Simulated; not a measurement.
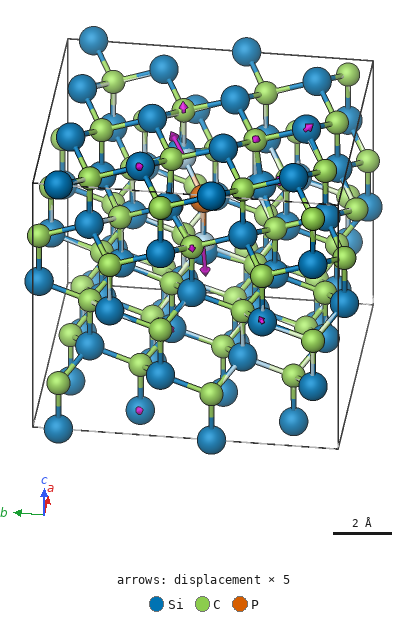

A relaxation of a defect cell of composition Si$_{48}$C$_{47}$P (cell charge +2). The starting structure is drawn faded, the final one solid; purple arrows show the displacements, 5 times their true length.

The picture is a ball-and-stick view of the cell of the calculation (origin shifted), seen from a free direction.

Level of theory: DFT, PBEsol, PAW, plane waves. Set-up: plane-wave cutoff 420 eV; k-point mesh 1 × 1 × 1; mesh shifted by (0.25, 0.25, 0.25); collinear spin; atoms relaxed in a fixed cell; force threshold 0.03 eV/Å; at most 80 steps.

### Describe the change and its energy.

The energy falls by 6.031 eV per cell of the calculation in 4 geometry steps. The largest force component goes from 10 to 0.012 eV/Å. The atom that moves furthest is a Si atom (0.28 Å along −c). Largest moves by element: Si 0.28 Å, C 0.09 Å, P 0.05 Å. The lattice vectors keep their values. Near-neighbour distances that change, for instance: Si–Si 3.060 → 3.518 Å, Si–Si 3.090 → 3.523 Å, Si–Si 3.057 → 3.485 Å, Si–Si 3.084 → 3.509 Å. Among the angles between lasting bonds that change: C–Si–P 112.1° → 102.9°, C–Si–P 111.2° → 102.4°, Si–C–Si 111.4° → 102.6°. Cost: 5.1 s on 1 × NVIDIA GB200 with 8 threads of Arm Neoverse-V2, peak memory 1.9 GiB.

Limits of the set-up: the cell is charged, on a uniform background, and energies carry no finite-size correction.
